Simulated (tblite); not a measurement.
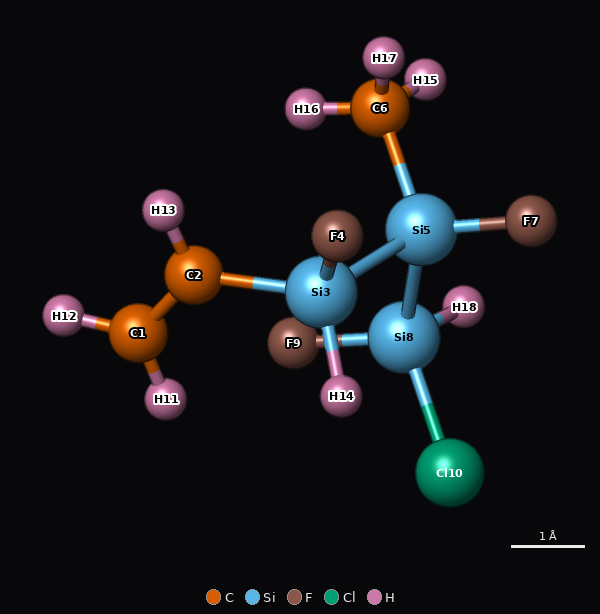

The structure as given in the input (ball-and-stick view, seen at a tilt; atoms are numbered from 1 in the order of the input). Bond lengths as drawn: Cl–Si 2.04 Å, C–C 1.33 Å, C–H 1.08 to 1.10 Å, C–Si 1.84 to 1.85 Å, F–Si 1.59 to 1.61 Å, H–Si 1.48 to 1.50 Å and Si–Si 2.29 to 2.30 Å.

**C3H8ClF3Si3: geometry relaxation**

The run: geometry relaxation of C3H8ClF3Si3. Method and program: GFN2-xTB geometry optimisation, gas phase (tblite 0.8.0).

## The input
```
{"job": {"xc": "GFN2-xTB", "basis": "xTB", "kind": "relax"}, "charge": 0, "multiplicity": 1}
C      2.590600     0.573800    -0.725800
C      2.093300    -0.312600     0.137800
Si     0.836800    -0.027000     1.445000
F      1.108300    -1.109600     2.576300
Si    -1.291500    -0.297700     0.611600
C     -1.399400    -1.834900    -0.410900
F     -2.403800    -0.382100     1.755300
Si    -1.554900     1.560800    -0.697900
F     -0.444400     1.609700    -1.856300
Cl    -1.462100     3.290800     0.385400
H      2.251100     1.611100    -0.759200
H      3.343200     0.284500    -1.440200
H      2.474800    -1.332300     0.150300
H      1.014000     1.325300     2.031300
H     -2.392700    -1.941900    -0.847600
H     -0.671500    -1.833400    -1.215800
H     -1.201900    -2.719800     0.204800
H     -2.898700     1.541600    -1.355600
```

The first line tells a small driver script what to run in tblite; the rest is the geometry in Å.

Hardware: 1 CPU thread, shared host.

Command:
```bash
OMP_NUM_THREADS=1 python <driver script> task.json out
```

## Output
```
step      E/eV     max force
  0    -941.67875    1.528
  1    -941.78836    0.831
  2    -941.82575    0.654
  3    -941.85500    0.646
  4    -941.89917    0.789
  5    -941.94386    0.611
  6    -941.97217    0.404
  7    -941.99298    0.277
  8    -942.00470    0.294
  9    -942.01382    0.254
 10    -942.02099    0.232
 11    -942.02758    0.222
 12    -942.03303    0.192
 13    -942.03770    0.132
 14    -942.04151    0.127
 15    -942.04419    0.107
 16    -942.04583    0.108
 17    -942.04716    0.105
 18    -942.04864    0.130
 19    -942.05025    0.143
 20    -942.05166    0.117
 21    -942.05266    0.064
 22    -942.05338    0.052
 23    -942.05403    0.067
 24    -942.05471    0.087
 25    -942.05544    0.075
 26    -942.05622    0.079
 27    -942.05717    0.094
 28    -942.05846    0.095
 29    -942.06020    0.134
 30    -942.06230    0.150
 31    -942.06436    0.109
 32    -942.06609    0.093
 33    -942.06761    0.089
 34    -942.06899    0.100
 35    -942.07021    0.100
 36    -942.07133    0.071
 37    -942.07246    0.088
 38    -942.07373    0.091
 39    -942.07519    0.137
 40    -942.07660    0.127
 41    -942.07762    0.070
 42    -942.07833    0.057
 43    -942.07890    0.055
 44    -942.07950    0.086
 45    -942.08021    0.092
 46    -942.08103    0.068
 47    -942.08189    0.072
 48    -942.08267    0.058
 49    -942.08327    0.060
 50    -942.08371    0.038
 51    -942.08371    0.038
 52    -942.08388    0.035
 53    -942.08422    0.045
 54    -942.08441    0.051
 55    -942.08478    0.044
 56    -942.08506    0.037
 57    -942.08524    0.033
 58    -942.08543    0.039
 59    -942.08565    0.038
 60    -942.08588    0.041
 61    -942.08610    0.047
 62    -942.08633    0.040
 63    -942.08656    0.041
 64    -942.08676    0.033
 65    -942.08693    0.031
 66    -942.08712    0.043
 67    -942.08734    0.043
 68    -942.08760    0.036
 69    -942.08786    0.041
 70    -942.08812    0.040
 71    -942.08841    0.047
 72    -942.08873    0.046
 73    -942.08900    0.031
 74    -942.08921    0.028
 75    -942.08939    0.032
 76    -942.08961    0.045
 77    -942.08987    0.045
 78    -942.09016    0.044
 79    -942.09045    0.045
 80    -942.09079    0.042
 81    -942.09121    0.063
 82    -942.09172    0.077
 83    -942.09227    0.078
 84    -942.09283    0.066
 85    -942.09341    0.060
 86    -942.09408    0.074
 87    -942.09498    0.102
 88    -942.09629    0.132
 89    -942.09798    0.142
 90    -942.09948    0.122
 91    -942.08575    0.568
 92    -942.10106    0.083
 93    -942.10154    0.065
 94    -942.10293    0.081
 95    -942.10354    0.076
 96    -942.10547    0.072
 97    -942.10621    0.068
 98    -942.10698    0.064
 99    -942.10772    0.068
100    -942.10832    0.076
101    -942.10899    0.057
102    -942.10943    0.047
103    -942.10971    0.036
104    -942.10999    0.035
105    -942.11036    0.041
106    -942.11078    0.048
107    -942.11113    0.039
108    -942.11133    0.025
109    -942.11145    0.034
110    -942.11159    0.049
111    -942.11180    0.046
112    -942.11234    0.067
113    -942.11277    0.068
114    -942.11323    0.045
115    -942.11357    0.043
116    -942.11395    0.048
117    -942.11447    0.083
118    -942.11512    0.094
119    -942.11573    0.079
120    -942.11617    0.057
121    -942.11659    0.053
122    -942.11708    0.061
123    -942.11779    0.079
124    -942.11856    0.072
125    -942.11896    0.036
126    -942.11913    0.031
127    -942.11927    0.032
128    -942.11943    0.036
129    -942.11962    0.029
130    -942.11977    0.029
131    -942.11988    0.021
132    -942.11998    0.025
133    -942.12008    0.026
134    -942.12015    0.018
135    -942.12020    0.016
136    -942.12025    0.015
137    -942.12031    0.023
138    -942.12039    0.028
139    -942.12048    0.023
140    -942.12056    0.018
141    -942.12061    0.016
142    -942.12064    0.013
143    -942.12066    0.011
144    -942.12068    0.011
145    -942.12070    0.012
146    -942.12072    0.011
147    -942.12074    0.013
148    -942.12076    0.015
149    -942.12079    0.012
150    -942.12083    0.015
151    -942.12087    0.016
152    -942.12091    0.016
153    -942.12095    0.018
154    -942.12100    0.014
155    -942.12103    0.012
156    -942.12106    0.012
157    -942.12110    0.013
158    -942.12114    0.014
159    -942.12117    0.014
160    -942.12119    0.010
161    -942.12120    0.009
162    -942.12122    0.009
163    -942.12123    0.010
164    -942.12125    0.008
165    -942.12125    0.004
166    -942.12126    0.004
```

## Trajectory as extended XYZ (Å, eV, eV/Å), 6 of the 12 frames kept, from step=0 to step=166
```
18
Properties=species:S:1:pos:R:3:forces:R:3 step=0 energy=-941.67875
C     2.5906    0.5738   -0.7258   -0.3290  -0.1670   0.3030
C     2.0933   -0.3126    0.1378    0.8720   0.0630  -0.6030
Si    0.8368   -0.0270    1.4450   -0.8430   1.1990   0.3140
F     1.1083   -1.1096    2.5763    0.3100  -0.5410   0.7060
Si   -1.2915   -0.2977    0.6116    1.2110   0.9320   0.0170
C    -1.3994   -1.8349   -0.4109   -0.2930  -1.0500  -0.3290
F    -2.4038   -0.3821    1.7553   -0.5930  -0.0080   0.4160
Si   -1.5549    1.5608   -0.6979   -1.4350   0.2860   0.2870
F    -0.4444    1.6097   -1.8563    0.0000   0.0650  -0.0480
Cl   -1.4621    3.2908    0.3854    0.1060  -0.3220  -0.3840
H     2.2511    1.6111   -0.7592    0.1500  -0.5070   0.0370
H     3.3432    0.2845   -1.4402    0.0280   0.1210  -0.0880
H     2.4748   -1.3323    0.1503    0.1430   0.1290  -0.2990
H     1.0140    1.3253    2.0313    0.0810  -0.3920   0.0570
H    -2.3927   -1.9419   -0.8476    0.1040  -0.1690  -0.0460
H    -0.6715   -1.8334   -1.2158   -0.0370  -0.0030  -0.0430
H    -1.2019   -2.7198    0.2048   -0.1230   0.1060  -0.2180
H    -2.8987    1.5416   -1.3556    0.6470   0.2590  -0.0810
18
Properties=species:S:1:pos:R:3:forces:R:3 step=30 energy=-942.06230
C     2.6014    0.5448   -0.6963    0.0070   0.0160  -0.0240
C     2.2150   -0.3392    0.2114   -0.0020  -0.0340  -0.0840
Si    0.9156   -0.0106    1.5283    0.1220  -0.0230  -0.0170
F     1.1581   -1.1667    2.6362   -0.0060  -0.0520   0.0610
Si   -1.1778   -0.2354    0.5534   -0.1180   0.0640  -0.0660
C    -1.4051   -1.8512   -0.4299   -0.0090  -0.0010   0.0010
F    -2.3154   -0.3557    1.7163   -0.0530   0.0270   0.0460
Si   -1.7979    1.5865   -0.7328   -0.0070   0.0020  -0.0190
F    -0.6567    1.5898   -1.8855    0.0250   0.0130  -0.0060
Cl   -1.5412    3.3296    0.2576    0.0120   0.0050  -0.0130
H     2.2091    1.5498   -0.7092    0.0440  -0.0320  -0.0200
H     3.3236    0.3082   -1.4639   -0.0240   0.0420   0.0270
H     2.6327   -1.3391    0.1610    0.0310   0.0300   0.0540
H     1.1883    1.2134    2.2729   -0.0020   0.0240   0.0560
H    -2.4201   -1.9377   -0.8130    0.0350  -0.0270  -0.0030
H    -0.7230   -1.9074   -1.2734   -0.0250  -0.0140   0.0090
H    -1.2216   -2.7138    0.2069   -0.0030   0.0030  -0.0400
H    -2.9935    1.7410   -1.5516   -0.0280  -0.0420   0.0370
18
Properties=species:S:1:pos:R:3:forces:R:3 step=60 energy=-942.08588
C     2.6247    0.5402   -0.6880   -0.0140  -0.0030   0.0040
C     2.3042   -0.3351    0.2533    0.0120   0.0130  -0.0150
Si    0.9495   -0.0863    1.5322   -0.0180   0.0080   0.0180
F     1.0983   -1.3661    2.5187    0.0020  -0.0140   0.0020
Si   -1.1533   -0.1658    0.5324   -0.0230  -0.0070  -0.0330
C    -1.4190   -1.8005   -0.4153   -0.0050  -0.0090   0.0020
F    -2.2765   -0.2206    1.7184    0.0040  -0.0010   0.0010
Si   -1.8394    1.6061   -0.7819   -0.0030   0.0210   0.0010
F    -0.7878    1.6163   -2.0154   -0.0040  -0.0270   0.0040
Cl   -1.5817    3.4021    0.1017    0.0040  -0.0010   0.0000
H     2.1188    1.4868   -0.7778   -0.0240   0.0290  -0.0100
H     3.4036    0.3607   -1.4118    0.0220  -0.0180   0.0000
H     2.8470   -1.2714    0.2951    0.0330  -0.0100  -0.0040
H     1.2390    1.0261    2.4351    0.0000   0.0050   0.0110
H    -2.4473   -1.9069   -0.7534    0.0010   0.0010   0.0050
H    -0.7766   -1.8701   -1.2886   -0.0050   0.0180   0.0100
H    -1.1976   -2.6529    0.2221   -0.0050  -0.0060  -0.0030
H    -3.1148    1.6438   -1.4884    0.0240   0.0020   0.0060
18
Properties=species:S:1:pos:R:3:forces:R:3 step=105 energy=-942.11036
C     2.4411    0.6174   -0.7259   -0.0120   0.0040  -0.0090
C     2.3977   -0.1206    0.3738    0.0210  -0.0250  -0.0080
Si    0.9526   -0.1983    1.5772    0.0260  -0.0010  -0.0270
F     1.1581   -1.5915    2.3849    0.0010  -0.0140  -0.0280
Si   -1.1177   -0.2243    0.5126   -0.0130  -0.0370  -0.0010
C    -1.5468   -1.8308   -0.4225    0.0020   0.0010   0.0100
F    -2.2345   -0.1829    1.7067   -0.0020   0.0220  -0.0080
Si   -1.6637    1.5788   -0.8239    0.0050   0.0100   0.0250
F    -0.7535    1.3750   -2.1499   -0.0140  -0.0040  -0.0160
Cl   -1.0397    3.3379   -0.0506    0.0110   0.0090  -0.0040
H     1.6145    1.2376   -1.0338    0.0210   0.0000   0.0040
H     3.3039    0.6392   -1.3751   -0.0240  -0.0050   0.0210
H     3.2660   -0.7235    0.6167   -0.0250   0.0130   0.0180
H     1.1137    0.7817    2.6502    0.0060   0.0190   0.0360
H    -2.6153   -1.8831   -0.6236    0.0270  -0.0020  -0.0170
H    -1.0245   -1.8956   -1.3731   -0.0130  -0.0100   0.0220
H    -1.2860   -2.7114    0.1593    0.0130   0.0120  -0.0050
H    -2.9748    1.8007   -1.4148   -0.0310   0.0060  -0.0150
18
Properties=species:S:1:pos:R:3:forces:R:3 step=135 energy=-942.12020
C     2.3860    0.6375   -0.7214    0.0010   0.0040   0.0100
C     2.4063   -0.0088    0.4347   -0.0050  -0.0050  -0.0010
Si    0.9400   -0.2585    1.5878   -0.0010   0.0010   0.0030
F     1.1377   -1.7629    2.1700    0.0040  -0.0050  -0.0020
Si   -1.1134   -0.1960    0.4959   -0.0060  -0.0090  -0.0100
C    -1.5345   -1.8316   -0.3893   -0.0050  -0.0030  -0.0040
F    -2.2393   -0.0956    1.6788    0.0030   0.0010  -0.0010
Si   -1.6383    1.5993   -0.8629   -0.0020  -0.0040   0.0020
F    -0.9168    1.2724   -2.2775    0.0010  -0.0040   0.0010
Cl   -0.7602    3.3078   -0.2297   -0.0060   0.0010  -0.0100
H     1.4909    1.0948   -1.1117   -0.0020  -0.0020   0.0060
H     3.2656    0.7463   -1.3375    0.0000  -0.0020   0.0050
H     3.3439   -0.4445    0.7599    0.0070   0.0040   0.0010
H     1.0796    0.5342    2.8105    0.0110   0.0070  -0.0100
H    -2.6005   -1.9044   -0.5922   -0.0040   0.0000  -0.0060
H    -1.0108   -1.9264   -1.3360    0.0030   0.0090  -0.0010
H    -1.2611   -2.6881    0.2220   -0.0050   0.0070   0.0050
H    -2.9840    1.9308   -1.3130    0.0060   0.0000   0.0110
18
Properties=species:S:1:pos:R:3:forces:R:3 step=166 energy=-942.12126
C     2.3868    0.6461   -0.7099    0.0000   0.0020   0.0000
C     2.4166    0.0066    0.4495    0.0000   0.0000  -0.0010
Si    0.9472   -0.2752    1.5906    0.0000  -0.0020  -0.0010
F     1.1516   -1.7878    2.1487   -0.0010   0.0010   0.0000
Si   -1.1070   -0.1981    0.5005   -0.0010   0.0000  -0.0020
C    -1.5464   -1.8224   -0.3960   -0.0010  -0.0020   0.0010
F    -2.2269   -0.0905    1.6885    0.0030  -0.0020  -0.0010
Si   -1.6363    1.5913   -0.8633   -0.0020   0.0000   0.0000
F    -0.9656    1.2234   -2.2926    0.0010   0.0020  -0.0020
Cl   -0.7198    3.3029   -0.2994    0.0010   0.0020   0.0000
H     1.4801    1.0708   -1.1105    0.0010   0.0010  -0.0010
H     3.2683    0.7801   -1.3181   -0.0010   0.0000   0.0000
H     3.3651   -0.3953    0.7868    0.0000   0.0000   0.0000
H     1.0883    0.5031    2.8222    0.0000   0.0010   0.0020
H    -2.6084   -1.8697   -0.6262   -0.0010   0.0000  -0.0010
H    -1.0018   -1.9255   -1.3300    0.0010   0.0000   0.0020
H    -1.3081   -2.6859    0.2197   -0.0010  -0.0020   0.0020
H    -2.9924    1.9323   -1.2720    0.0010   0.0000   0.0010
```

## Results in brief

| quantity | value |
| --- | --- |
| outcome | converged |
| total energy | −942.1213 eV |
| wall time | 2.1 s |
| peak memory | 0.22 GiB |

Hardware used: one thread of Arm Neoverse V1. The machine was shared with other jobs.
